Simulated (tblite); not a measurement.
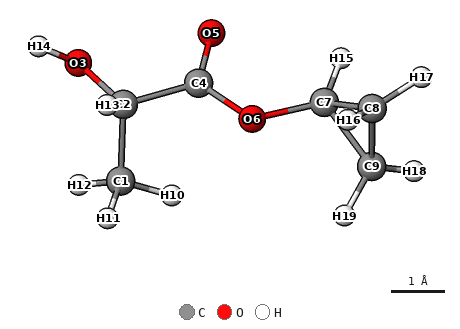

Starting structure of C6H10O3. Style: ball-and-stick. Shown at a tilt.

Theory: tblite, GFN2-xTB geometry optimisation, gas phase.

```xyz
19

C    -2.4495   -0.3364    0.4261
C    -1.8722    0.9555   -0.1798
O    -2.6578    1.4062   -1.2043
C    -0.5070    0.5589   -0.6548
O    -0.2472    0.6665   -1.8648
O     0.4314    0.0687    0.2264
C     1.7390   -0.3262   -0.1332
C     2.8955   -0.0239    0.8150
C     2.2937   -1.4195    0.7718
H    -1.7601   -1.1828    0.2308
H    -2.6309   -0.2407    1.5159
H    -3.4316   -0.5593   -0.0865
H    -1.8546    1.7088    0.6300
H    -3.1069    2.2571   -0.9687
H     2.0672   -0.2570   -1.1902
H     2.6984    0.6061    1.7164
H     3.9086    0.0112    0.3619
H     2.8002   -2.2364    0.2550
H     1.6741   -1.6477    1.6849
```

Q: Predict the outcome.

A: The largest moves after the best rigid fit, 1.20 Å, are those of H11 and H14. By element the largest moves are H 1.20 Å, O 0.74 Å, C 0.35 Å. Near-neighbour distances that change, for instance: C4–O6 1.377 → 1.325 Å, C9–H19 1.127 → 1.078 Å, C1–H12 1.130 → 1.088 Å, C8–H16 1.117 → 1.079 Å. Bond angles that change, for instance: C8–C7–H15 110.8° → 120.1°, C2–C4–O6 120.8° → 112.2°, O6–C7–H15 119.9° → 112.6°. Among other motions, torsion angles change about C2–O3 by about 155°, C1–C2 by about 65°. After 245 geometry steps the energy has fallen by 26.7 kcal/mol.

The structure at the end:

```xyz
19

C    -2.6144   -0.3480    0.3709
C    -1.8203    0.9519    0.1648
O    -2.5074    1.8624   -0.6467
C    -0.4906    0.5935   -0.4876
O    -0.2847    0.7722   -1.6632
O     0.3544    0.0384    0.3689
C     1.6073   -0.3965   -0.1242
C     2.8297    0.0487    0.6162
C     2.3540   -1.3706    0.7266
H    -2.0772   -1.0111    1.0427
H    -3.5849   -0.1079    0.7959
H    -2.7662   -0.8461   -0.5847
H    -1.6405    1.4320    1.1329
H    -2.1963    1.7317   -1.5564
H     1.6246   -0.4745   -1.2044
H     2.6835    0.6930    1.4688
H     3.7190    0.2612    0.0443
H     2.9123   -2.1515    0.2350
H     1.8881   -1.6699    1.6519
```

After the run, drawn alike:

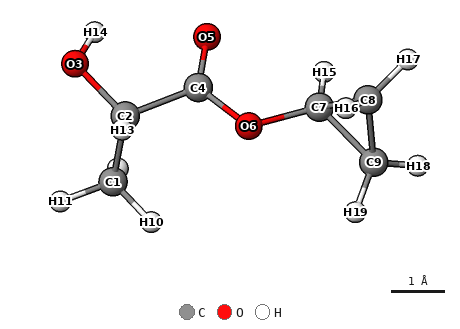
